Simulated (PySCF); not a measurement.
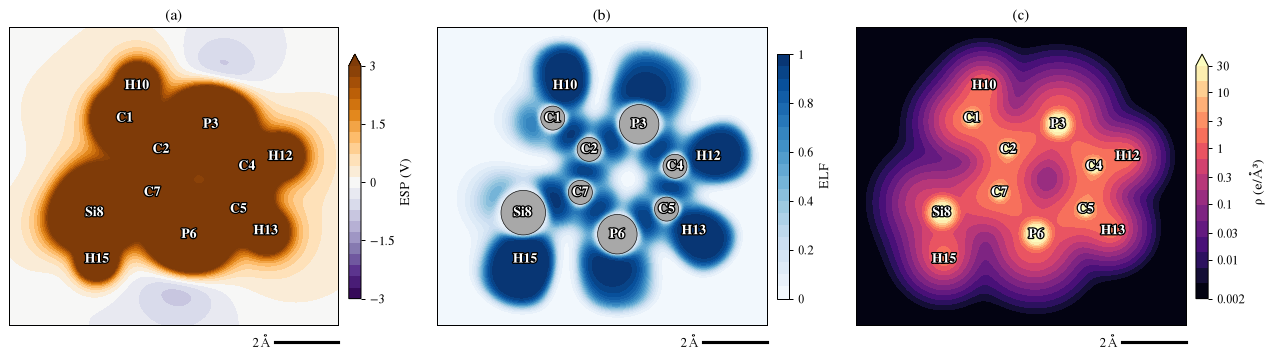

*C$_{5}$H$_{8}$P$_{2}$Si (SMILES Cc1pccpc1[SiH3]). (a) molecular electrostatic potential; (b) electron localisation function; (c) electron density on the plane of atoms C1, C2 and C7. Grey discs cover the atomic cores in the ELF map.*

Geometry: GFN2-xTB.

These are results of B3LYP/def2-SVPD, SCF density, gas phase (PySCF 2.14.0), not measurements.

Input

```
{"job": {"kind": "uv", "xc": "B3LYP", "basis": "def2-SVPD", "nstates": 8, "ntriplets": 3}, "charge": 0, "multiplicity": 1}
C     -1.128629     1.608641     0.613521
C      0.027292     0.734126     0.205003
P      1.564870     1.581941     0.239942
C      2.714597     0.377763    -0.244763
C      2.485867    -0.931658    -0.576540
P      0.971625    -1.778008    -0.620432
C     -0.212981    -0.580741    -0.136108
Si    -1.978955    -1.288651    -0.127946
H     -1.588928     1.230901     1.526146
H     -0.787922     2.627902     0.795993
H     -1.893945     1.631639    -0.161114
H      3.740241     0.735172    -0.280055
H      3.343875    -1.538526    -0.852523
H     -2.800984    -0.558443    -1.099650
H     -1.890838    -2.700104    -0.497597
H     -2.572784    -1.143009     1.204711
```

Launched as:

```sh
OMP_NUM_THREADS=1 python probes_run.py task.json out
```

> What do the fields say about this system?

The plane passes through C, P, Si and H nuclei.
C–C (1.37 Å): the density is about 2.1 e/Å³ at the midpoint; the ELF peaks at about 0.95 between the atoms, as expected for localised, covalent bonding.
C–P (1.73 Å): ρ is about 1.3 e/Å³ halfway; the ELF peaks at about 0.95 between the atoms; a covalent bond.
C–Si (1.90 Å): ρ is about 0.92 e/Å³ halfway; the ELF peaks at about 0.95 between the atoms (localised, covalent bonding).
C–H (1.09 Å): ρ is about 2 e/Å³ halfway; the ELF climbs to about 1 towards the hydrogen, as it does in any bond to H (a covalent bond by its length).
C–C (1.51 Å): ρ is about 1.7 e/Å³ halfway; the ELF peaks at about 0.95 between the atoms (a shared electron pair).
The ELF also peaks beside P6 and P3, away from the bonds: lone-pair regions.
Outside the dense part of the molecule the potential is most negative (−0.8 V) near P6.

Timing: the TDDFT B3LYP/def2-SVPD run behind this (16 atoms in its input) took 2.5 min of wall time on one thread (processor not recorded).
